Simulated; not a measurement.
C$_{3}$H$_{9}$NSi: several calculations on one system

### Relaxation

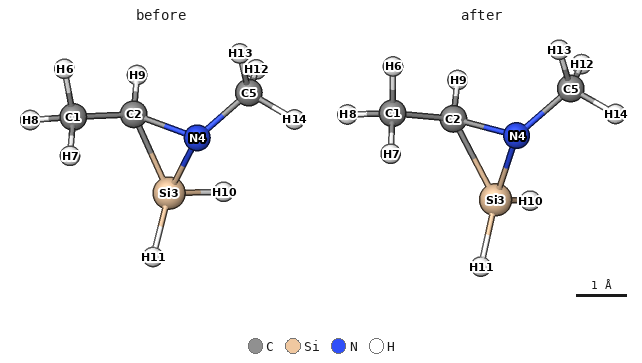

The structure of C3H9NSi before (left) and after (right) a relaxation, at one scale.

Style: ball-and-stick. Shown at a tilt.

The run was meant to prepare an end point of a later path (torsion) calculation, from a guessed geometry; whether the relaxed structure still is that end point isn't judged here.

The calculation used an electronic-structure code, RKS PBE0-D4/6-31G.

The input:
```yaml
crystal:
  periodic: [false, false, false]
  atoms:
    - { symbol: C, position_ang: [-1.7363, 0.5536, -0.5074] }
    - { symbol: C, position_ang: [-0.4591, -0.0695, -0.5237] }
    - { symbol: Si, position_ang: [-0.1638, -1.4708, 0.6408] }
    - { symbol: "N", position_ang: [0.5145, 0.1266, 0.592] }
    - { symbol: C, position_ang: [1.7786, 0.5335, 0.1902] }
    - { symbol: H, position_ang: [-1.711, 1.5896, -1.014] }
    - { symbol: H, position_ang: [-2.1557, 0.7715, 0.4919] }
    - { symbol: H, position_ang: [-2.4758, 0.0184, -1.0837] }
    - { symbol: H, position_ang: [-0.0528, -0.1974, -1.4756] }
    - { symbol: H, position_ang: [1.042, -2.3508, 0.4494] }
    - { symbol: H, position_ang: [-0.9623, -1.5901, 1.9029] }
    - { symbol: H, position_ang: [2.2079, -0.0088, -0.626] }
    - { symbol: H, position_ang: [1.7189, 1.6297, -0.0755] }
    - { symbol: H, position_ang: [2.4421, 0.4352, 1.0675] }
basis:
  gaussian: { orbitals: "6-31G" }
hamiltonian:
  xc: pbe0
  dispersion: d4
relax:
  f_tol: 0.015
  max_steps: 40
```

Command:
```bash
dft run input.yaml --threads 1 --pin off --max-ram 2048MiB --backend cpu --events-out ev --progress --plain --runs-dir out
```

### What changed between the two?

The atom that moves furthest after the best rigid fit is H10 (0.45 Å). By element the largest moves are H 0.45 Å, Si 0.17 Å, C 0.15 Å, N 0.06 Å. Some distances before and after: C1–C2 1.421 → 1.506 Å, Si3–N4 1.736 → 1.805 Å, C2–Si3 1.846 → 1.911 Å, N4–C5 1.387 → 1.450 Å. Among the angles between lasting bonds that change: N4–Si3–H10 102.8° → 118.7°, N4–Si3–H11 107.8° → 116.6°, C1–C2–Si3 118.0° → 125.5°. The energy falls by 19.6 kcal/mol in 6 accepted moves (8 points after the start). Largest force component: 3.8 eV/Å at the start, 0.012 eV/Å at the end. The line search rejected the trial steps at points 4, 7 of the run, counted from 0.

### Relaxation

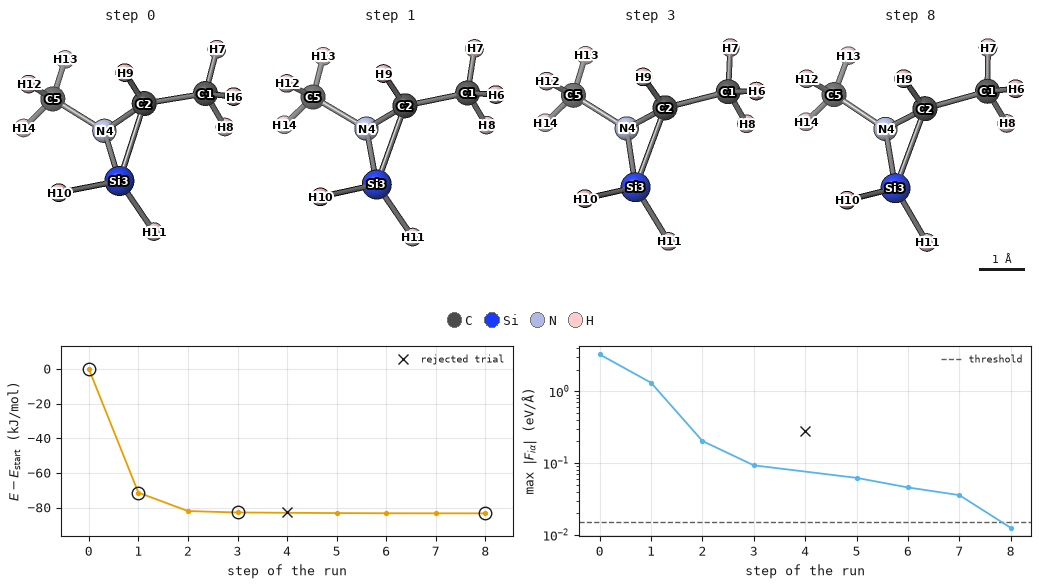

Frames of a relaxation of C₃H₉NSi, marked on the history of the run. A ball-and-stick model, seen at a tilt.

The run was meant to prepare an end point of a later path (torsion) calculation, from a guessed geometry; whether the relaxed structure still is that end point isn't judged here.

Theory: RKS PBE0-D4/6-31G. Set-up: no spin polarisation; force threshold 0.015 eV/Å; at most 40 steps.

> What happens along the run?

After 7 accepted moves (8 points after the start) the energy has fallen by 83.3 kJ/mol. The largest force component goes from 3.3 to 0.013 eV/Å. The line search rejected the trial step at point 4 of the run, counted from 0. The largest move after the best rigid fit is that of H10, 0.45 Å. By element the largest moves are H 0.45 Å, Si 0.19 Å, C 0.16 Å, N 0.06 Å. Some distances before and after: C1–C2 1.421 → 1.506 Å, Si3–N4 1.736 → 1.804 Å, C2–Si3 1.846 → 1.910 Å, N4–C5 1.387 → 1.451 Å. Bond angles that change, for instance: N4–Si3–H10 102.8° → 118.9°, N4–Si3–H11 107.8° → 116.5°, C1–C2–Si3 118.0° → 125.5°. The run took 43 s on 1 thread of Arm Neoverse V1 (shared host), peak memory 0.16 GiB. From step 0 to 1: H10 moves most (0.19 Å), energy −71.4 kJ/mol. From step 1 to 3: H10 moves most (0.18 Å), energy −11.5 kJ/mol. From step 3 to 8: H10 moves most (0.09 Å), energy −0.50 kJ/mol.

### Path

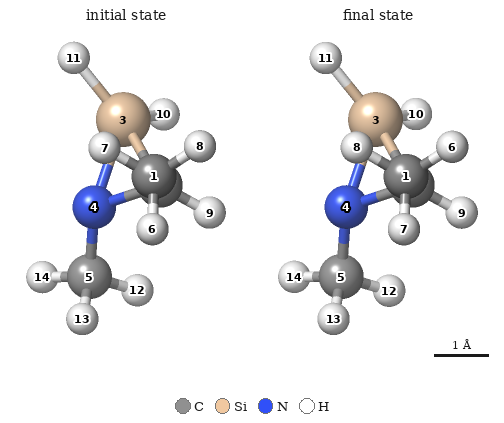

The two relaxed end points of a path for C3H9NSi. Style: ball-and-stick. Shown from a free direction.

The calculation used RKS PBE0-D4/6-31G.

Input
```yaml
crystal:
  periodic: [false, false, false]
  atoms:
    - { symbol: C, position_ang: [-1.755736, 0.638585, -0.550628] }
    - { symbol: C, position_ang: [-0.496836, -0.187068, -0.505171] }
    - { symbol: Si, position_ang: [-0.101652, -1.535327, 0.789648] }
    - { symbol: "N", position_ang: [0.497426, 0.149026, 0.542168] }
    - { symbol: C, position_ang: [1.800691, 0.684647, 0.199035] }
    - { symbol: H, position_ang: [-1.555053, 1.625582, -0.989444] }
    - { symbol: H, position_ang: [-2.149401, 0.796717, 0.457443] }
    - { symbol: H, position_ang: [-2.526335, 0.147808, -1.155424] }
    - { symbol: H, position_ang: [-0.064898, -0.400529, -1.493389] }
    - { symbol: H, position_ang: [0.759411, -2.68012, 0.338367] }
    - { symbol: H, position_ang: [-0.872021, -1.794272, 2.04308] }
    - { symbol: H, position_ang: [2.303718, 0.14161, -0.621271] }
    - { symbol: H, position_ang: [1.700007, 1.733286, -0.105476] }
    - { symbol: H, position_ang: [2.447879, 0.650752, 1.07986] }
basis:
  gaussian: { orbitals: "6-31G" }
hamiltonian:
  xc: pbe0
  dispersion: d4
neb:
  order_check: false
  images: 9
  f_tol: 0.05
  max_iterations: 37
  initial_path: idpp
  final_atoms:
    - { symbol: C, position_ang: [-1.74273542, 0.66160987, -0.56211302] }
    - { symbol: C, position_ang: [-0.47569177, -0.1522068, -0.53748698] }
    - { symbol: Si, position_ang: [-0.10775421, -1.59686586, 0.65696268] }
    - { symbol: "N", position_ang: [0.47660493, 0.10796966, 0.56949809] }
    - { symbol: C, position_ang: [1.78244862, 0.68921388, 0.32233174] }
    - { symbol: H, position_ang: [-2.48022513, 0.21651649, -1.23918843] }
    - { symbol: H, position_ang: [-1.53958805, 1.68583863, -0.9039162] }
    - { symbol: H, position_ang: [-2.17984711, 0.72618408, 0.43828348] }
    - { symbol: H, position_ang: [-0.00584171, -0.28022312, -1.52366795] }
    - { symbol: H, position_ang: [0.77883279, -2.69596697, 0.14508883] }
    - { symbol: H, position_ang: [-0.91653169, -1.96350185, 1.85820833] }
    - { symbol: H, position_ang: [2.32291275, 0.22748974, -0.52399133] }
    - { symbol: H, position_ang: [1.67601097, 1.75989516, 0.10889517] }
    - { symbol: H, position_ang: [2.39860503, 0.5847441, 1.21989359] }
```

Run as
```bash
dft run input.yaml --threads 1 --pin off --max-ram 2048MiB --backend cpu --events-out ev --progress --plain --runs-dir out
```

Question: What barrier does the band find between them, and by what path?

Answer: The barrier is about 2.46 kcal/mol in both directions, with image 5 at the top; the ends have the same energy. The motion is a rotation about the C1–C2 bond by about 120°. No bond forms or breaks between the ends. Among the angles between lasting bonds that change up to the highest image: C2–C1–H8 111.0° → 113.0°. The band converged in 4 iterations. The largest component of the band force went from 0.63 to 0.027 eV/Å. The climbing image converged on the top of the path. Its vibrational analysis gives one imaginary mode (209i cm⁻¹), as a transition state must have.

Energies of the converged images:

| image | path (Å) | E (kcal/mol) |
| --- | --- | --- |
| 0 | 0.00 | 0.00 |
| 1 | 0.36 | 0.22 |
| 2 | 0.71 | 0.82 |
| 3 | 1.07 | 1.58 |
| 4 | 1.42 | 2.21 |
| 5 | 1.78 | 2.46 |
| 6 | 2.13 | 2.22 |
| 7 | 2.48 | 1.59 |
| 8 | 2.84 | 0.83 |
| 9 | 3.19 | 0.23 |
| 10 | 3.54 | 0.00 |

The geometry at the top of the path:

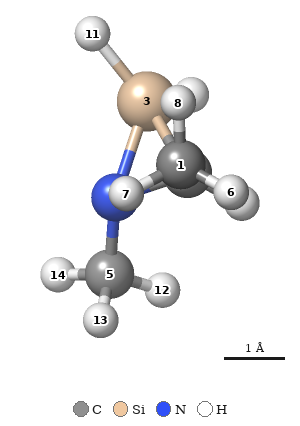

Cost: 3.2 min on 1 thread of Arm Neoverse V1, with other jobs on the host, peak memory 0.16 GiB.
